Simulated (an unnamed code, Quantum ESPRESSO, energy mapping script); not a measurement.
# CrCuO2 in the delafossite structure: energy mapping under LDA+U (3.15 eV), QE, GBRV

How strongly do the moments of CrCuO2 in the delafossite structure couple under LDA+U (3.15 eV), QE, GBRV? The plan is to run several orders and fit a Heisenberg model.

Method: LDA with U = 3.15 eV on Cr d, ortho-atomic projectors; plane waves, U on orthogonalised atomic orbitals unless named otherwise, collinear spin, no spin–orbit coupling, in Quantum ESPRESSO 7.5.

## (1) Starting point

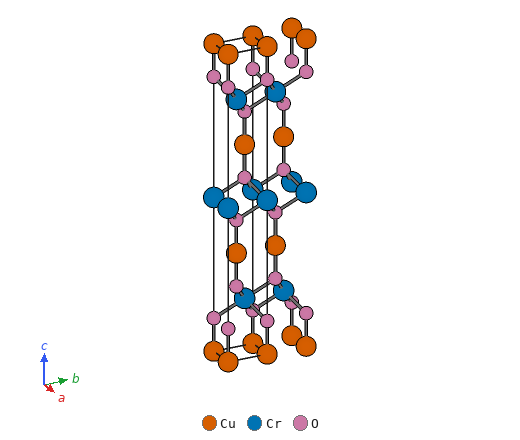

The cell as given, slightly off an axis (copper orange, chromium blue, oxygen pink). 1×2×1 cells are drawn. This picture shows the conventional cell, with its axes. Some periodic images of atoms are drawn too.

This cell was built for the study (delafossite prototype, lattice guessed from radii), not taken from an experiment; the compound need not form in this structure.

The cell was relaxed beforehand in the unnamed code under PBEsol with U = 3.68 eV on Cr d, ortho-atomic projectors, D3(BJ) dispersion, from parallel moments.

A Hubbard U penalises fractional filling of the shell. It raises the cost of virtual hops to the neighbours, so couplings that rest on such hops usually weaken. These runs use Quantum ESPRESSO.

## (2) Run 1 (parallel; cell A, 8 atoms)

Each cell gets its own parallel run on the same mesh, so that most of the mesh error cancels in the differences.

The potential files are GBRV's for LDA; pw.x takes the functional from them. The tables below number the atoms in the order of the source structure, while pw.in lists the atoms with a U first.

pw.in reads:

```
&control
  calculation = 'scf'
  prefix = 'pw'
  outdir = './tmp/'
  pseudo_dir = './pseudo/'
  verbosity = 'low'
/
&system
  ibrav = 0
  nat = 8
  ntyp = 3
  ecutwfc = 45
  ecutrho = 360
  nbnd = 67
  occupations = 'smearing'
  smearing = 'fd'
  degauss = 0.00367493
  nspin = 2
  starting_magnetization(1) = 0.2143
/
&electrons
  conv_thr = 2.0e-08
  electron_maxstep = 120
  mixing_beta = 0.3
  mixing_mode = 'plain'
/
ATOMIC_SPECIES
  Cr 51.9961 Cr.upf
  Cu 63.5460 Cu.upf
  O 15.9990 O.upf
CELL_PARAMETERS angstrom
  -1.48403568 2.57042520 0.00000000
  -4.45210704 -2.57042520 0.00000000
  1.48403568 0.85680840 5.62551626
ATOMIC_POSITIONS crystal
  Cr 0.50000000 0.00000000 0.50000000
  Cr 0.00000000 0.50000000 0.50000000
  Cu 0.50000000 0.50000000 0.00000000
  Cu 0.00000000 0.00000000 0.00000000
  O 0.50000000 0.60767756 0.32303268
  O 0.00000000 0.10767756 0.32303268
  O 0.50000000 0.39232244 0.67696732
  O 0.00000000 0.89232244 0.67696732
K_POINTS automatic
  7 4 4 0 0 0
HUBBARD {ortho-atomic}
U Cr-3d 3.15
```

The run is started by

```console
$ OMP_NUM_THREADS=1 mpirun -n 8 pw.x -nk 8 -in pw.in > pw.out
```

What it wrote:

```text
Program PWSCF v.7.5 starts
[...]
unit-cell volume          =     579.2530 (a.u.)^3
     number of atoms/cell      =            8
[...]
number of electrons       =        90.00
     number of Kohn-Sham states=           67
     kinetic-energy cutoff     =      45.0000  Ry
     charge density cutoff     =     360.0000  Ry
     scf convergence threshold =      2.0E-08
[...]
Exchange-correlation= SLA  PZ   NOGX NOGC
[...]
Hubbard projectors: ortho-atomic
     Hubbard parameters of DFT+U (Dudarev formulation) in eV:
[...]
atomic species   magnetization
[...]
4 Sym. Ops., with inversion, found
[...]
number of k points=    40  Fermi-Dirac smearing, width (Ry)=  0.0037
[...]
Number of occupied Hubbard levels =    6.8000
     Atomic wfc used for Hubbard projectors are orthogonalized
[...]
iteration #  1     ecut=    45.00 Ry     beta= 0.30
[...]
Number of occupied Hubbard levels =    7.8412
[...]
total energy              =   -1282.81338475 Ry
     estimated scf accuracy    <      12.89611467 Ry
     total magnetization       =     5.90 Bohr mag/cell
     absolute magnetization    =     6.65 Bohr mag/cell
     iteration #  2     ecut=    45.00 Ry     beta= 0.30
[...]
total energy              =   -1286.68176441 Ry
     estimated scf accuracy    <       6.82374755 Ry
     total magnetization       =     5.63 Bohr mag/cell
     absolute magnetization    =     5.94 Bohr mag/cell
     iteration #  3     ecut=    45.00 Ry     beta= 0.30
[...]
total energy              =   -1287.12549563 Ry
     estimated scf accuracy    <       0.73248076 Ry
     total magnetization       =     6.00 Bohr mag/cell
     absolute magnetization    =     6.34 Bohr mag/cell
     iteration #  4     ecut=    45.00 Ry     beta= 0.30
[...]
total energy              =   -1287.16755290 Ry
     estimated scf accuracy    <       0.09666692 Ry
     total magnetization       =     6.00 Bohr mag/cell
     absolute magnetization    =     6.31 Bohr mag/cell
     iteration #  5     ecut=    45.00 Ry     beta= 0.30
[...]
total energy              =   -1287.16573281 Ry
     estimated scf accuracy    <       0.39775767 Ry
     total magnetization       =     6.00 Bohr mag/cell
     absolute magnetization    =     6.43 Bohr mag/cell
     iteration #  6     ecut=    45.00 Ry     beta= 0.30
[...]
total energy              =   -1287.19833698 Ry
     estimated scf accuracy    <       0.00936362 Ry
     total magnetization       =     6.00 Bohr mag/cell
     absolute magnetization    =     6.36 Bohr mag/cell
     iteration #  7     ecut=    45.00 Ry     beta= 0.30
[...]
total energy              =   -1287.19782353 Ry
     estimated scf accuracy    <       0.02354699 Ry
     total magnetization       =     6.00 Bohr mag/cell
     absolute magnetization    =     6.33 Bohr mag/cell
     iteration #  8     ecut=    45.00 Ry     beta= 0.30
[...]
total energy              =   -1287.20263439 Ry
     estimated scf accuracy    <       0.00188045 Ry
     total magnetization       =     6.00 Bohr mag/cell
     absolute magnetization    =     6.34 Bohr mag/cell
     iteration #  9     ecut=    45.00 Ry     beta= 0.30
[...]
total energy              =   -1287.20242554 Ry
     estimated scf accuracy    <       0.00128313 Ry
     total magnetization       =     6.00 Bohr mag/cell
     absolute magnetization    =     6.34 Bohr mag/cell
     iteration # 10     ecut=    45.00 Ry     beta= 0.30
[...]
total energy              =   -1287.20243666 Ry
     estimated scf accuracy    <       0.00017455 Ry
     total magnetization       =     6.00 Bohr mag/cell
     absolute magnetization    =     6.34 Bohr mag/cell
     iteration # 11     ecut=    45.00 Ry     beta= 0.30
[...]
total energy              =   -1287.20247335 Ry
     estimated scf accuracy    <       0.00002067 Ry
     total magnetization       =     6.00 Bohr mag/cell
     absolute magnetization    =     6.34 Bohr mag/cell
     iteration # 12     ecut=    45.00 Ry     beta= 0.30
[...]
total energy              =   -1287.20247846 Ry
     estimated scf accuracy    <       0.00000406 Ry
     total magnetization       =     6.00 Bohr mag/cell
     absolute magnetization    =     6.33 Bohr mag/cell
     iteration # 13     ecut=    45.00 Ry     beta= 0.30
[...]
total energy              =   -1287.20247884 Ry
     estimated scf accuracy    <       0.00000026 Ry
     total magnetization       =     6.00 Bohr mag/cell
     absolute magnetization    =     6.33 Bohr mag/cell
     iteration # 14     ecut=    45.00 Ry     beta= 0.30
[...]
total energy              =   -1287.20247886 Ry
     estimated scf accuracy    <       0.00000026 Ry
[...]
Atomic magnetic moment for atom   1 =   3.02584
     SPIN  1
     eigenvalues:
       0.324  0.324  0.986  0.988  0.988
     eigenvectors (columns):
       0.000  0.000  1.000  0.002 -0.000
      -0.394  0.682  0.001 -0.533 -0.308
       0.682  0.394  0.001 -0.308  0.533
       0.533  0.308 -0.001  0.394 -0.682
      -0.308  0.533 -0.001  0.682  0.394
     occupation matrix ns (before diag.):
       0.986 -0.000 -0.000 -0.000 -0.000
      -0.000  0.576 -0.000  0.000 -0.323
      -0.000 -0.000  0.576 -0.323  0.000
      -0.000  0.000 -0.323  0.736  0.000
[...]
SPIN  2
     eigenvalues:
[...]
eigenvectors (columns):
[...]
occupation matrix ns (before diag.):
[...]
------------------------ ATOM    2 ------------------------
     Tr[ns(  2)] (up, down, total) =   3.61065  0.58481  4.19546
     Atomic magnetic moment for atom   2 =   3.02584
     SPIN  1
     eigenvalues:
[...]
eigenvectors (columns):
[...]
occupation matrix ns (before diag.):
[...]
SPIN  2
     eigenvalues:
[...]
eigenvectors (columns):
[...]
occupation matrix ns (before diag.):
       0.050  0.000  0.000  0.000  0.000
       0.000  0.146 -0.000 -0.000  0.067
       0.000 -0.000  0.146  0.067 -0.000
       0.000 -0.000  0.067  0.122  0.000
       0.000  0.067 -0.000  0.000  0.122
     Number of occupied Hubbard levels =    8.3909
 ------ SPIN UP ------------
          k = 0.0000 0.0000 0.0000 (  2935 PWs)   bands (ev):
   -99.5498 -99.5489 -61.1198 -61.0975 -57.5833 -57.5820 -57.3219 -57.3124
   -57.3090 -57.3090 -32.9266 -32.7738 -32.7644 -32.7304 -32.7304 -32.7283
    -8.5540  -7.3308  -6.9603  -6.8768   2.8252   3.3694   5.1810   5.3806
     5.4879   5.4879   6.0545   7.1827   7.4913   7.5284   7.5480   8.1615
     8.7222   8.7222   8.7674   8.7674   8.9116   9.4556   9.4709   9.4825
     9.4825   9.5727   9.8408   9.8603   9.8603  10.1122  10.1960  11.1947
    13.8238  13.9455  14.3432  14.4817  14.5382  14.5382  18.0907  18.3605
    20.2088  20.6562  23.7074  23.9173  24.0555  24.1810  25.5773  26.1384
    28.4298  28.4298  29.4055
          k = 0.0000 0.0000 0.1319 (  2937 PWs)   bands (ev):
   -99.5498 -99.5489 -61.1199 -61.0975 -57.5833 -57.5820 -57.3219 -57.3124
   -57.3090 -57.3090 -32.9266 -32.7738 -32.7644 -32.7304 -32.7304 -32.7283
[...]
28.2302  28.2302  29.2841
          k =-0.0000 0.0000-0.2638 (  2906 PWs)   bands (ev):
[...]
28.0881  28.0881  29.1730
          k =-0.1250-0.0722 0.0440 (  2929 PWs)   bands (ev):
[...]
26.7602  27.0784  27.5982
          k =-0.1250-0.0722 0.1759 (  2919 PWs)   bands (ev):
[...]
27.2872  27.4445  27.4453
          k =-0.1250-0.0722-0.2198 (  2935 PWs)   bands (ev):
[...]
26.4893  27.3040  27.8257
          k =-0.1250-0.0722-0.0879 (  2930 PWs)   bands (ev):
[... cut ...]
[...]
25.9196  26.2128  26.9845
          k =-0.1429 0.2474 0.1319 (  2966 PWs)   bands (ev):
[...]
26.0859  26.3498  27.1469
          k =-0.1429 0.2474-0.2638 (  2960 PWs)   bands (ev):
[...]
25.5845  26.7239  27.1917
          k =-0.2679 0.1753 0.0440 (  2960 PWs)   bands (ev):
[...]
25.8485  26.4949  27.5231
          k =-0.2679 0.1753 0.1759 (  2951 PWs)   bands (ev):
[...]
k =-0.2679 0.1753-0.2198 (  2959 PWs)   bands (ev):
[...]
k =-0.2679 0.1753-0.0879 (  2958 PWs)   bands (ev):
[...]
k = 0.1071 0.3918-0.0879 (  2956 PWs)   bands (ev):
[...]
k = 0.1071 0.3918 0.0440 (  2956 PWs)   bands (ev):
[...]
k = 0.1071 0.3918-0.3517 (  2954 PWs)   bands (ev):
[...]
k =-0.2143 0.3712 0.0000 (  2946 PWs)   bands (ev):
[...]
k =-0.2143 0.3712 0.1319 (  2968 PWs)   bands (ev):
[...]
k =-0.2143 0.3712-0.2638 (  2980 PWs)   bands (ev):
[...]
k =-0.3393 0.2990 0.0440 (  2964 PWs)   bands (ev):
[...]
k =-0.3393 0.2990 0.1759 (  2969 PWs)   bands (ev):
[...]
k =-0.3393 0.2990-0.2198 (  2967 PWs)   bands (ev):
[...]
26.1360  26.2370  26.6554
          k =-0.3393 0.2990-0.0879 (  2962 PWs)   bands (ev):
[...]
26.5149  26.8461  27.0575
          k = 0.0357 0.5155-0.0879 (  2946 PWs)   bands (ev):
[...]
26.1771  26.1771  27.4280
          k = 0.0357 0.5155 0.0440 (  2958 PWs)   bands (ev):
[...]
26.0630  26.4233  26.9752
          k = 0.0357 0.5155-0.3517 (  2944 PWs)   bands (ev):
[...]
5.6737   5.6737   6.6335   6.6335   7.2561   7.2561   7.5812   7.5812
     8.7699   8.7699   9.6606   9.6607   9.9803   9.9804  10.0769  10.0770
    10.8411  10.8412  13.8545  13.8545  14.3815  14.3816  15.1874  15.1875
    15.2500  15.2500  16.1872  16.1873  16.4997  16.4997  18.6755  18.6755
    21.0299  21.0299  23.8236  23.8236  24.0714  24.0714  24.9281  24.9281
    26.1895  26.1896  27.0487
     the Fermi energy is    12.0790 ev
!    total energy              =   -1287.20247891 Ry
     estimated scf accuracy    <       0.00000002 Ry
     smearing contrib. (-TS)   =      -0.00000000 Ry
     internal energy E=F+TS    =   -1287.20247890 Ry
     The total energy is F=E-TS. E is the sum of the following terms:
     one-electron contribution =    -827.44769936 Ry
     hartree contribution      =     458.79968983 Ry
     xc contribution           =    -149.83769643 Ry
     ewald contribution        =    -768.94045594 Ry
     Hubbard energy            =       0.22368299 Ry
     total magnetization       =     6.00 Bohr mag/cell
     absolute magnetization    =     6.33 Bohr mag/cell
     convergence has been achieved in  15 iterations
=------------------------------------------------------------------------------=
   JOB DONE.
=------------------------------------------------------------------------------=
```

It took 56 s on 8 MPI ranks of Arm Neoverse V2, shared host; peak memory 1.2 GiB; 7.4 min of CPU time.

Spin moment in the sphere by atom:

| atom | spin moment in the sphere (μB) |
| --- | --- |
| Cu1 | -0.01 |
| Cu2 | -0.01 |
| Cr3 | 2.48 |
| Cr4 | 2.48 |
| O5 | -0.02 |
| O6 | -0.02 |
| O7 | -0.02 |
| O8 | -0.02 |

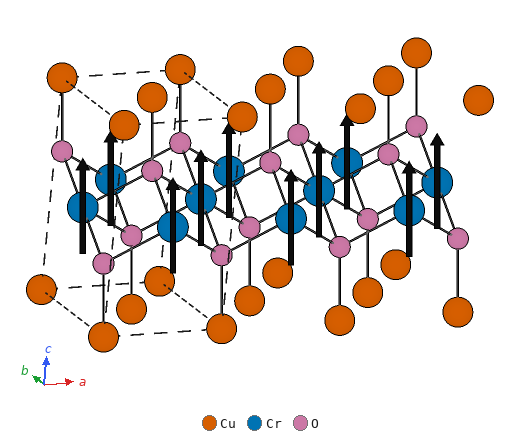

Spin moment in the sphere as arrows, the longest 2.48 μB. Up and down stand for the sign. Arrows give size and sign along the axis of quantisation, drawn up and down the page. Bonds to atoms that aren't drawn are left out. 3×1×1 cells are drawn. Some periodic images of atoms are drawn too.

The run ends ferromagnetic.

## (3) Compensated +− start in cell A (8 atoms)

This order reverses 4 of the 6 neighbours at 2.97 Å and 4 of the 6 neighbours at 5.88 Å, counted for an average magnetic atom.

pw.in: that of step 2 with these lines changed.

```diff
@@ -10,6 +10,6 @@
   nat = 8
-  ntyp = 3
+  ntyp = 4
   ecutwfc = 45
   ecutrho = 360
-  nbnd = 67
+  nbnd = 64
   occupations = 'smearing'
@@ -19,2 +19,3 @@
   starting_magnetization(1) = 0.2143
+  starting_magnetization(2) = -0.2143
 /
@@ -27,3 +28,4 @@
 ATOMIC_SPECIES
-  Cr 51.9961 Cr.upf
+  Cr1 51.9961 Cr.upf
+  Cr2 51.9961 Cr.upf
   Cu 63.5460 Cu.upf
@@ -35,4 +37,4 @@
 ATOMIC_POSITIONS crystal
-  Cr 0.50000000 0.00000000 0.50000000
-  Cr 0.00000000 0.50000000 0.50000000
+  Cr1 0.50000000 0.00000000 0.50000000
+  Cr2 0.00000000 0.50000000 0.50000000
   Cu 0.50000000 0.50000000 0.00000000
@@ -46,2 +48,3 @@
 HUBBARD {ortho-atomic}
-U Cr-3d 3.15
+U Cr1-3d 3.15
+U Cr2-3d 3.15
```

What it wrote:

```text
[banner, memory and clock lines left out]
Program PWSCF v.7.5 starts
[...]
unit-cell volume          =     579.2530 (a.u.)^3
     number of atoms/cell      =            8
[...]
number of electrons       =        90.00
     number of Kohn-Sham states=           64
     kinetic-energy cutoff     =      45.0000  Ry
     charge density cutoff     =     360.0000  Ry
     scf convergence threshold =      2.0E-08
[...]
Exchange-correlation= SLA  PZ   NOGX NOGC
[...]
Hubbard projectors: ortho-atomic
     Hubbard parameters of DFT+U (Dudarev formulation) in eV:
[...]
atomic species   magnetization
[...]
4 Sym. Ops., with inversion, found
[...]
number of k points=    40  Fermi-Dirac smearing, width (Ry)=  0.0037
[...]
Number of occupied Hubbard levels =    6.8000
     Atomic wfc used for Hubbard projectors are orthogonalized
[...]
iteration #  1     ecut=    45.00 Ry     beta= 0.30
[...]
Number of occupied Hubbard levels =    7.7711
[...]
total energy              =   -1282.87936294 Ry
     estimated scf accuracy    <      12.77339727 Ry
     total magnetization       =    -0.00 Bohr mag/cell
     absolute magnetization    =     6.37 Bohr mag/cell
     iteration #  2     ecut=    45.00 Ry     beta= 0.30
[...]
total energy              =   -1286.68220560 Ry
     estimated scf accuracy    <       6.64935759 Ry
     total magnetization       =     0.00 Bohr mag/cell
     absolute magnetization    =     5.71 Bohr mag/cell
     iteration #  3     ecut=    45.00 Ry     beta= 0.30
[...]
total energy              =   -1287.12186465 Ry
     estimated scf accuracy    <       0.69860832 Ry
     total magnetization       =    -0.00 Bohr mag/cell
     absolute magnetization    =     6.28 Bohr mag/cell
[...]
total energy              =   -1287.20196771 Ry
[...]
iteration # 14     ecut=    45.00 Ry     beta= 0.30
[...]
total energy              =   -1287.20196769 Ry
     estimated scf accuracy    <       0.00000022 Ry
     total magnetization       =    -0.00 Bohr mag/cell
     absolute magnetization    =     6.27 Bohr mag/cell
     iteration # 15     ecut=    45.00 Ry     beta= 0.30
[...]
Magnetic moment per site  (integrated on atomic sphere of radius R)
     atom   1 (R=0.275)  charge= 10.9042  magn=  2.4515
     atom   2 (R=0.275)  charge= 10.9042  magn= -2.4515
[...]
0.003 -0.325  0.003  0.006  0.729
     Number of occupied Hubbard levels =    8.3873
 ------ SPIN UP ------------
          k = 0.0000 0.0000 0.0000 (  2935 PWs)   bands (ev):
   -99.5517 -99.5292 -61.1549 -58.1005 -57.5881 -57.5587 -57.3147 -57.3123
   -57.2992 -57.2868 -32.8952 -32.7980 -32.7701 -29.9835 -29.8793 -29.7509
    -8.5081  -7.2978  -6.9334  -6.8576   3.1201   3.7237   5.3651   5.4664
[...]
k = 0.0000 0.0000 0.1319 (  2937 PWs)   bands (ev):
[...]
k =-0.0000 0.0000-0.2638 (  2906 PWs)   bands (ev):
[...]
k =-0.1250-0.0722 0.0440 (  2929 PWs)   bands (ev):
[...]
k =-0.1250-0.0722 0.1759 (  2919 PWs)   bands (ev):
[...]
k =-0.1250-0.0722-0.2198 (  2935 PWs)   bands (ev):
[...]
[... cut ...]
[...]
k =-0.1429 0.2474 0.0000 (  2962 PWs)   bands (ev):
[...]
k =-0.1429 0.2474 0.1319 (  2966 PWs)   bands (ev):
[...]
k =-0.1429 0.2474-0.2638 (  2960 PWs)   bands (ev):
[...]
k =-0.2679 0.1753 0.0440 (  2960 PWs)   bands (ev):
[...]
k =-0.2679 0.1753-0.2198 (  2959 PWs)   bands (ev):
[...]
k =-0.2679 0.1753-0.0879 (  2958 PWs)   bands (ev):
[...]
k = 0.1071 0.3918-0.0879 (  2956 PWs)   bands (ev):
[...]
k = 0.1071 0.3918 0.0440 (  2956 PWs)   bands (ev):
[...]
k = 0.1071 0.3918-0.3517 (  2954 PWs)   bands (ev):
[...]
k =-0.2143 0.3712-0.2638 (  2980 PWs)   bands (ev):
[...]
k =-0.3393 0.2990 0.0440 (  2964 PWs)   bands (ev):
[...]
k =-0.3393 0.2990 0.1759 (  2969 PWs)   bands (ev):
[...]
k =-0.3393 0.2990-0.2198 (  2967 PWs)   bands (ev):
[...]
k =-0.3393 0.2990-0.0879 (  2962 PWs)   bands (ev):
[...]
k = 0.0357 0.5155-0.0879 (  2946 PWs)   bands (ev):
[...]
k = 0.0357 0.5155 0.0440 (  2958 PWs)   bands (ev):
[...]
k = 0.0357 0.5155-0.3517 (  2944 PWs)   bands (ev):
[...]
14.3224  14.9888  15.0040  15.2184  16.1196  16.3134  18.5986  18.6040
    20.8255  20.8423  23.7176  23.7895  23.8080  24.0129  24.2929  24.7558
     the Fermi energy is    12.1365 ev
!    total energy              =   -1287.20196773 Ry
     estimated scf accuracy    <       0.00000001 Ry
     smearing contrib. (-TS)   =      -0.00000000 Ry
     internal energy E=F+TS    =   -1287.20196773 Ry
     The total energy is F=E-TS. E is the sum of the following terms:
     one-electron contribution =    -827.40255624 Ry
     hartree contribution      =     458.73830406 Ry
     xc contribution           =    -149.82321332 Ry
     ewald contribution        =    -768.94045594 Ry
     Hubbard energy            =       0.22595370 Ry
     total magnetization       =    -0.00 Bohr mag/cell
     absolute magnetization    =     6.27 Bohr mag/cell
     convergence has been achieved in  15 iterations
```

Run time: 55 s. Hardware: 8 MPI ranks; peak memory 1.2 GiB; 7.3 min of CPU time.

Spin moment in the sphere by atom:

| atom | spin moment in the sphere (μB) |
| --- | --- |
| Cu1 | 0.01 |
| Cu2 | -0.01 |
| Cr3 | 2.45 |
| Cr4 | -2.45 |
| O5 | 0.01 |
| O6 | -0.01 |
| O7 | 0.01 |
| O8 | -0.01 |

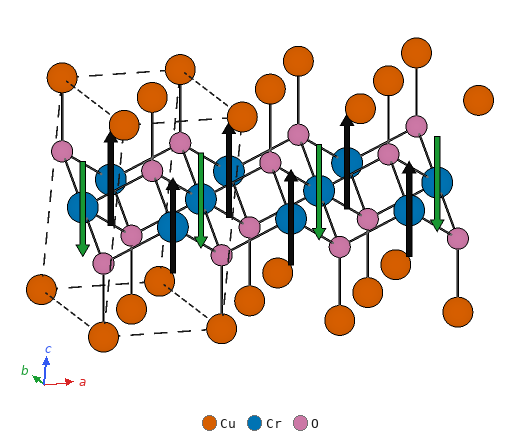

Spin moment in the sphere as arrows, the longest 2.45 μB. Up and down stand for the sign. Arrows give size and sign along the axis of quantisation, drawn up and down the page. The two directions have two colours. Bonds to atoms that aren't drawn are left out. 3×1×1 cells are drawn. Some periodic images of atoms are drawn too.

The run ends antiferromagnetic, 3.48 meV a magnetic atom above the parallel order of its cell.

[end of part 1 of 2]

[Logs and program files are shortened in this print: banners, set-up blocks, solver, clock and traceback lines can be left out without a mark of their own.]

[Logs are printed without paths, hosts, clocks, repeated set-up lines and the standing remarks that a program may print on its own settings, such as how far it seeks lower states.]

[Hosts, paths, dates, database ids (printed as entryN), source tags and the programs' standing remarks are cut or masked in the printed files.]

[Where a cell is said to come from a database of computed structures, the database is the Materials Project.]
